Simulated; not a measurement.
System: Na₂BrF, space group R-3m (No. 166) (cell built by us, not taken from a database).

Input file:
```
crystal:
  lattice:
    - [1.8798687414, 1.0853427239, 6.1277262743]
    - [-1.8798687414, 1.0853427239, 6.1277262743]
    - [0.0, -2.1706854478, 6.1277262743]
  atoms:
    - { symbol: F, position: [1.0, 0.0, 0.0] }
    - { symbol: Br, position: [0.5, 0.5, 0.5] }
    - { symbol: Na, position: [0.2673390865, 0.2673390865, 0.2673390865] }
    - { symbol: Na, position: [0.7326609135, 0.7326609135, 0.7326609135] }
kpoints:
  mp_grid: { grid: [6, 6, 6] }
hamiltonian:
  xc: r2scan
scf:
  occupations: { method: fixed }
dielectric: {}
```

How it was computed, with an electronic-structure code: Born effective charges by linear response at the zone centre, in units of the proton charge, Cartesian axes of the given cell; DFT, r2SCAN, plane waves, PAW. Level: r2SCAN, no spin polarisation.

| setting | value |
| --- | --- |
| periodic directions | 3 |
| potentials | PAW |
| wave cutoff | 500 eV |
| k mesh | 6×6×6 |

Describe the result: the mean Born effective charge of each atom. The cases: F; Br; Na 1; Na 2.

The largest in size is that of F, −1.17 e, and the charges add up to 0.00 e. F is the most anisotropic: its diagonal components run from −1.32 to −1.10 e. The Born charge xx, in e, is −1.104 for F, −0.976 for Br, 1.040 for Na 1 and 1.040 for Na 2. The Born charge zz, in e, is −1.316 for F, −0.951 for Br, 1.133 for Na 1 and 1.133 for Na 2.

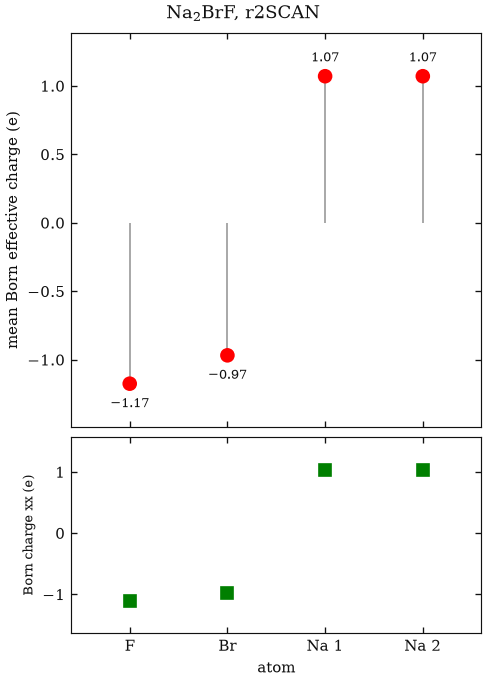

Time and hardware: the run behind this (4 atoms in its input) took 3.7 min on 2 threads (processor not recorded). The program was a development build.
